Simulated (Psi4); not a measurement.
# C5H6 (pent-3-en-1-yne) at HF/STO-3G

Aim: the vertical singlet–triplet gap of C5H6 (pent-3-en-1-yne) at HF/STO-3G, from 2 runs. Input form: a Python script.

Program for the calculation: Psi4 1.11.

## Step 1: The structure to begin with

C5H6: 11 atoms, total charge 0, spin state singlet. SMILES: `C#C/C=C/C`. Geometry: relaxed at PBE0-D4/def2-TZVP.

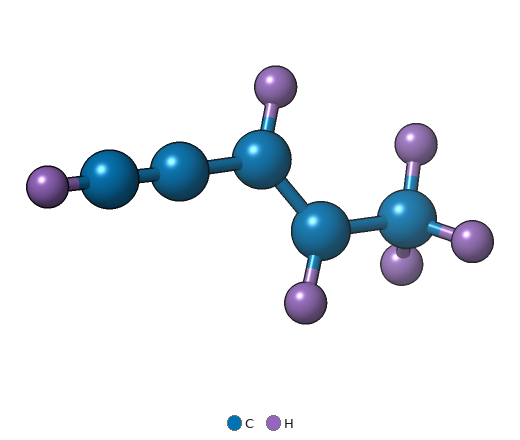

Viewed from a chosen angle; carbon blue, hydrogen purple.

## Step 2: The energy at HF/STO-3G

c5h6.xyz reads:

```xyz
11
C5H6
C     -1.516600     1.700600     2.003600
C     -0.739100     1.143700     1.272900
C      0.204200     0.511000     0.426200
C     -0.092900    -0.483100    -0.413900
C      0.889700    -1.151100    -1.304600
H     -2.210500     2.187700     2.646400
H      1.227200     0.877200     0.483800
H     -1.121000    -0.834000    -0.456000
H      1.889700    -0.729500    -1.189400
H      0.593600    -1.055200    -2.354300
H      0.941200    -2.224300    -1.094000
```

c5h6.py reads:

```python
import psi4

psi4.set_memory('1600 MB')
psi4.set_num_threads(1)
psi4.core.set_output_file('c5h6.out', False)

with open('c5h6.xyz') as f:
    atoms = ''.join(f.readlines()[2:])
m = psi4.geometry('0 1\n' + atoms + 'symmetry c1')

psi4.set_options({
    'puream': True,
    'e_convergence': 1e-09,
    'd_convergence': 1e-08,
    'scf_type': 'pk',
})

e_tot, wfn = psi4.energy("scf/STO-3G", return_wfn=True)
psi4.oeprop(wfn, "MAYER_INDICES", "LOWDIN_CHARGES", "DIPOLE")
print('E =', round(e_tot, 9))
```

Started as:

```bash
$ python c5h6.py
```

c5h6.out:

```text
[...]
  Running in c1 symmetry.
[...]
  Nuclear repulsion =  138.745127842496515
[...]
  Multiplicity = 1
[...]
  Nalpha       = 18
  Nbeta        = 18
[...]
    Number of basis functions: 31
[...]
   @RHF iter   1:  -190.37567356693526   -3.66110e+00   3.76703e-03 ADIIS/DIIS
[...]
   @RHF iter  11:  -190.38815880467115   -3.41061e-12   7.23370e-09 DIIS
[...]
    Orbital Energies [Eh]
    ---------------------
    Doubly Occupied:
       1A    -11.054001     2A    -11.045105     3A    -11.043448
       4A    -10.996971     5A    -10.981079     6A     -1.044618
       7A     -0.960580     8A     -0.888596     9A     -0.744455
      10A     -0.667613    11A     -0.606860    12A     -0.561727
      13A     -0.545306    14A     -0.498166    15A     -0.467552
      16A     -0.402299    17A     -0.327917    18A     -0.267901
[...]
  @RHF Final Energy:  -190.38815880467115
   => Energetics <=
    Nuclear Repulsion Energy =            138.7451278424965153
    One-Electron Energy =                -532.0581862106347444
    Two-Electron Energy =                 202.9248995634670791
    Total Energy =                       -190.3881588046711499
[...]
 Multipole Moments:
 ------------------------------------------------------------------------------------
     Multipole            Electronic (a.u.)      Nuclear  (a.u.)        Total (a.u.)
 ------------------------------------------------------------------------------------
 L = 1.  Multiply by 2.5417464519 to convert [e a0] to [Debye]
 Dipole X            :         -2.3305553            2.4065960            0.0760407
 Dipole Y            :          3.0789687           -3.2732070           -0.1942382
 Dipole Z            :          3.4987638           -3.6999804           -0.2012166
 Magnitude           :                                                    0.2898255
[...]
```

The script printed:

```text
E = -190.388158805
```

Wall time 1.5 s (1 thread of Intel Xeon Platinum 8375C at 2.90GHz (Ice Lake), shared host); peak memory 0.18 GiB.

## Step 3: The triplet, same level

calc.py reads:

```python
import psi4

psi4.set_memory('1600 MB')
psi4.set_num_threads(1)
psi4.core.set_output_file('output.dat', False)

mol = psi4.geometry("""
0 3
C     -2.86595864     3.21366825     3.78625526
C     -1.39669658     2.16127977     2.40543238
C      0.38588207     0.96565005     0.80540127
C     -0.17555556    -0.91292669    -0.78215764
C      1.68128933    -2.17526374    -2.46533670
H     -4.17723960     4.13415384     5.00097122
H      2.31907190     1.65766776     0.91424950
H     -2.11838299    -1.57603159    -0.86171511
H      3.57101546    -1.37855521    -2.24764025
H      1.12174143    -1.99403901    -4.44898222
H      1.77861023    -4.20331782    -2.06736038
units bohr
symmetry c1
""")

options = {'basis': 'STO-3G', 'reference': 'uhf', 'puream': True, 'e_convergence': 1e-09, 'd_convergence': 1e-08, 'scf_type': 'pk', 'maxiter': 200}
psi4.set_options(options)

e, wfn = psi4.energy("hf", molecule=mol, return_wfn=True)
psi4.oeprop(wfn, "WIBERG_LOWDIN_INDICES", "MAYER_INDICES", "LOWDIN_CHARGES", title="HF")
print(f'hf energy: {e:.10f} Eh')
```

Started as:

```bash
$ python calc.py
```

output.dat:

```text
[...]
  Running in c1 symmetry.
[...]
  Nuclear repulsion =  138.745127931313164
[...]
  Multiplicity = 3
[...]
  Nalpha       = 19
  Nbeta        = 17
[...]
    Number of basis functions: 31
[...]
   @UHF iter   1:  -190.21639448980628   -3.50182e+00   4.91554e-03 ADIIS/DIIS
[...]
   @UHF iter  19:  -190.28533363136256   -1.56319e-12   5.98904e-09 DIIS
[...]
   @S^2 Observed:                2.316303101E+00
[...]
    Orbital Energies [Eh]
    ---------------------
    Alpha Occupied:
       1A    -11.046382     2A    -11.042362     3A    -11.017465
       4A    -10.998081     5A    -10.984988     6A     -1.079687
       7A     -0.971697     8A     -0.910943     9A     -0.767049
      10A     -0.674391    11A     -0.614464    12A     -0.574959
      13A     -0.562284    14A     -0.497286    15A     -0.480791
      16A     -0.459971    17A     -0.372769    18A     -0.354778
      19A     -0.185562
    Alpha Virtual:
      20A      0.395989    21A      0.456861    22A      0.559315
      23A      0.626792    24A      0.680110    25A      0.694857
[...]
  @UHF Final Energy:  -190.28533363136256
   => Energetics <=
    Nuclear Repulsion Energy =            138.7451279313131636
    One-Electron Energy =                -531.9244176555081367
    Two-Electron Energy =                 202.8939560928324113
    Total Energy =                       -190.2853336313625618
  UHF NO Occupations:
  HONO-2 :   17  A 1.9178620
  HONO-1 :   18  A 1.0000000
[...]
 Multipole Moments:
 ------------------------------------------------------------------------------------
     Multipole            Electronic (a.u.)      Nuclear  (a.u.)        Total (a.u.)
 ------------------------------------------------------------------------------------
 L = 1.  Multiply by 2.5417464519 to convert [e a0] to [Debye]
 Dipole X            :         -2.3689193            2.4065960            0.0376767
 Dipole Y            :          3.2222986           -3.2732070           -0.0509083
 Dipole Z            :          3.6422702           -3.6999804           -0.0577101
 Magnitude           :                                                    0.0856834
[...]
```

On the terminal:

```text
hf energy: -190.2853336314 Eh
```

Run time: 1.6 s. Hardware: 1 thread of Intel Xeon Platinum 8375C at 2.90GHz (Ice Lake), shared host; peak memory 0.18 GiB.

## Step 4: What came out

Level: HF/STO-3G.

| quantity | value |
| --- | --- |
| singlet: total energy | -190.38816 Eh |
| singlet: dipole moment | 0.74 D |
| singlet: HOMO energy | -7.29 eV |
| singlet: LUMO energy | 7.00 eV |
| singlet: HOMO–LUMO gap | 14.29 eV |
| triplet: total energy | -190.28533 Eh |
| triplet: dipole moment | 0.22 D |
| triplet: HOMO energy (highest over α and β) | -5.05 eV |
| triplet: LUMO energy (lowest over α and β) | 4.40 eV |
| triplet: ⟨S²⟩ | 2.316 |
| vertical energy of the triplet above the singlet | 2.798 eV |

At this shape the triplet lies 2.80 eV (65 kcal/mol) above the singlet. In a minimal basis such a difference can be off by several eV, whatever the method. ⟨S²⟩ (triplet) is 2.32 where a pure triplet has 2.00: the reference is spin-contaminated.
